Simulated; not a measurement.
# A small benchmark: atomisation enthalpy at 298 K

8 molecules with nitrogen; the atomisation enthalpy at 298 K in kJ/mol, computed less measured. Shapes, held fixed at every level: PBE0-D4/def2-TZVP. Flexible molecules stand in one conformer, not always the lowest. Thermal terms are harmonic and unscaled (PBE0-D4/def2-TZVP); the spin-orbit lowering of the free atoms is taken from their spectra. Programs: an electronic-structure code. Measured values: Active Thermochemical Tables, CRC Handbook of Chemistry and Physics.

Levels: A = HF/def2-TZVPP; B = PBE-D4/def2-TZVPP; C = wB97X-V/def2-TZVPP; D = CCSD(T)/CBS estimate.

| molecule | from tabulated heats | A | B | C | D |
| --- | --- | --- | --- | --- | --- |
| H3NO (hydroxylamine) | 1419 | -637 | +53 | +5 | +2 |
| CH4N2O (urea) | 3029 | -1118 | +129 | +11 | -17 |
| C2H5NS (SMILES CC(N)=S) | 3262 | -1031 | +112 | +10 | -10 |
| C2H7N (ethanamine) | 3480 | -991 | +64 | +7 | 0 |
| C3H7N (SMILES NC1CC1) | 4072 | -1190 | +111 | +16 | -8 |
| C4H7NO (2-methyloxazoline) | 5246 | -1596 | +179 | +12 | -19 |
| C4H9NO (isobutyramide) | 5834 | -1697 | +165 | +12 | -11 |
| C4H11N (tert-butylamine) | 5859 | -1602 | +99 | +3 | -6 |

Question: Sum up the errors.

Answer: 
```json
{"level": "HF/def2-TZVPP", "kind": "Hartree–Fock", "mean error": "-1232.8", "mean absolute error": "1232.8", "worst case": "C4H9NO"}
{"level": "PBE-D4/def2-TZVPP", "kind": "GGA", "mean error": "+114.0", "mean absolute error": "114.0", "worst case": "C4H7NO"}
{"level": "wB97X-V/def2-TZVPP", "kind": "range-separated hybrid", "mean error": "+9.5", "mean absolute error": "9.5", "worst case": "C3H7N"}
{"level": "CCSD(T)/CBS estimate", "kind": "coupled cluster or CI", "mean error": "-8.6", "mean absolute error": "9.1", "worst case": "C4H7NO"}
```

On this set CCSD(T)/CBS estimate has the smallest mean absolute error and HF/def2-TZVPP the largest. HF/def2-TZVPP is too low in 8 of 8; PBE-D4/def2-TZVPP is too high in 8 of 8; wB97X-V/def2-TZVPP is too high in 8 of 8; CCSD(T)/CBS estimate is too low in 6 of 8. Heats of the atoms come from ATcT where it has them. The levels differ in basis as well as in method. The tabulated value of CH4N2O is in doubt (older tables, estimates, or at odds with other calculations) and kept here. Over the 7 molecules whose values aren't doubted the mean absolute errors are A 1249.1; B 111.9; C 9.3; D 8.0. The smallest two are near a tie. For HF/def2-TZVPP the error tends to grow with the atomisation enthalpy. Hartree–Fock lacks correlation and underbinds. The CBS estimate extrapolates MP2 from def2-TZVPP and def2-QZVPP and adds CCSD(T) − MP2 in the triple-zeta set or, for some species, extrapolates the CCSD(T) correlation energy itself, cores frozen. The set is small.

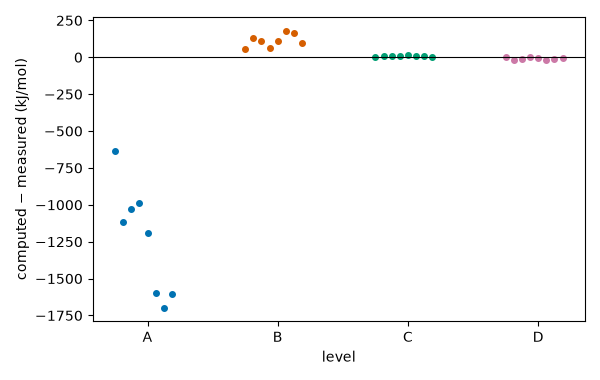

Errors of each level, one point a molecule.

Wall times with 5 to 16 atoms in the input, where recorded: PBE-D4/def2-TZVPP single point (8 runs), 0.66 to 4.4 s each on 2 to 4 threads, plus one NVIDIA H100 GPU for one of the runs; wB97X-V/def2-TZVPP single point (8 runs), 1.3 to 13 s each on 2 to 4 threads, plus one NVIDIA H100 GPU for one of the runs; CCSD(T)/def2-TZVPP single point (8 runs), 2.4 s to 10 min each on 2 to 4 threads, plus one NVIDIA H100 GPU for one of the runs; PBE0-D4/def2-TZVP vibrational analysis (8 runs), 9 s to 5.1 min each on 2 to 4 threads, plus one NVIDIA H100 GPU for one of the runs. They ran on 2 to 4 threads of various AMD EPYC and Arm Neoverse processors (where recorded), plus one NVIDIA H100 GPU for 4 of the runs. This isn't a like-for-like benchmark. Some hosts and some GPUs were shared, and the program was a development build.
